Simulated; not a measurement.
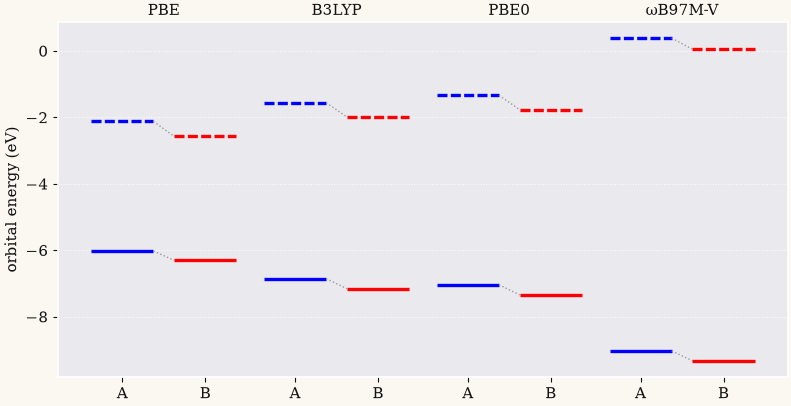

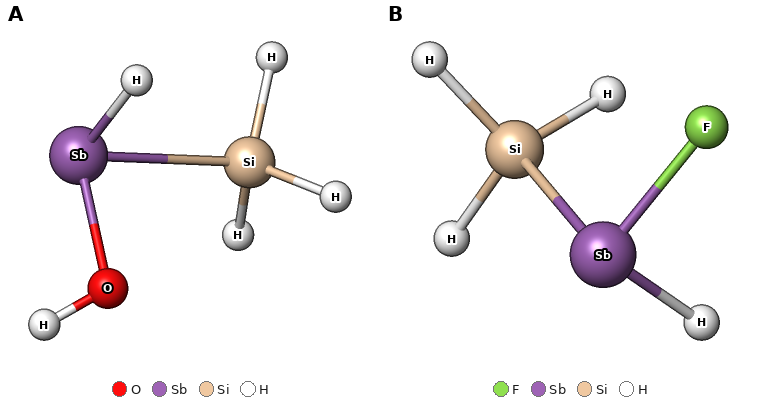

One change: A, SiSbH₅O (SMILES [OH][SbH][SiH3]), becomes B, SiSbH₄F (SMILES [F][SbH][SiH3]). OH on Sb is replaced by F. HOMO (solid) and LUMO (dashed) computed in def2-TZVPP at PBE0-D4/def2-TZVP geometries, both minima by their frequencies, gas phase. Empty levels above zero depend strongly on the basis.

Q: What does the change do to HOMO and LUMO?

A: PBE: the HOMO falls by 0.28 eV, the LUMO falls by 0.45 eV, and the separation goes from 3.90 to 3.73 eV. B3LYP: the HOMO falls by 0.30 eV, the LUMO falls by 0.43 eV, and the separation goes from 5.30 to 5.17 eV. PBE0: the HOMO falls by 0.31 eV, the LUMO falls by 0.43 eV, and the separation goes from 5.70 to 5.58 eV. ωB97M-V: the HOMO falls by 0.29 eV, the LUMO falls by 0.34 eV, and the separation goes from 9.42 to 9.38 eV.

Q: Do the functionals agree on the effect?

A: They agree on the direction for both levels; the HOMO shift lies between −0.31 and −0.28 eV and the LUMO shift between −0.45 and −0.34 eV, while the separations themselves differ by up to 5.6 eV between functionals.

Caveats: core potentials past krypton; spin-orbit coupling is left out, and with Sb it can shift these values.
